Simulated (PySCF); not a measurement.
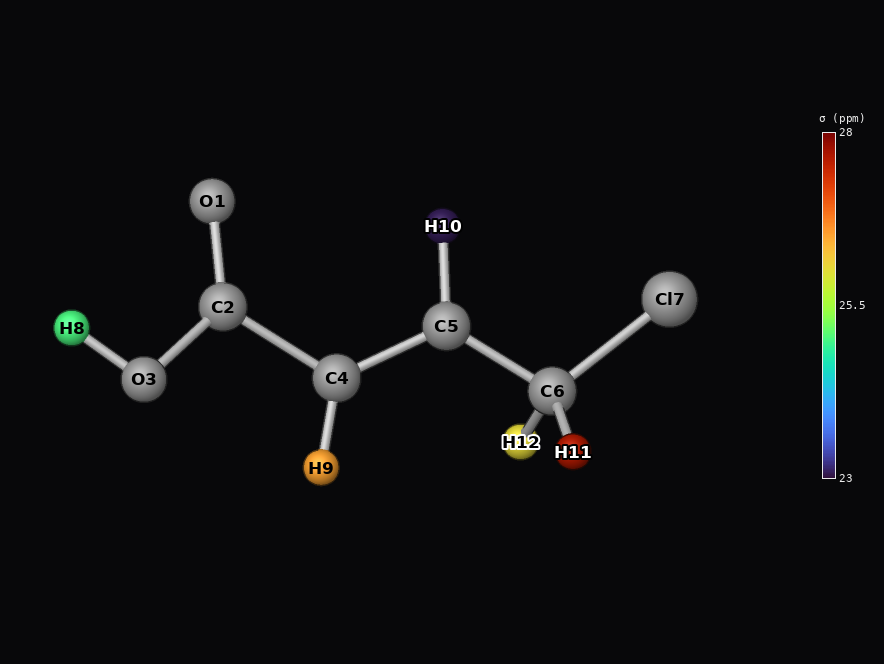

Atoms are coloured by their isotropic NMR shieldings (H only, the others grey). Geometry: a frame of a GFN2-xTB molecular-dynamics simulation, not a minimum. Method: GIAO PBE0/pcSseg-1 NMR shielding, non-relativistic, gas phase (PySCF 2.14.0).

Give the isotropic NMR shieldings of the H atoms atom by atom.

```csv
atom,σ (ppm)
H8,25.02
H9,26.50
H10,23.08
H11,27.64
H12,26.03
```

The PBE0/pcSseg-1 NMR shielding run behind this (12 atoms in its input) needed 36 s of wall time on one thread (processor not recorded).
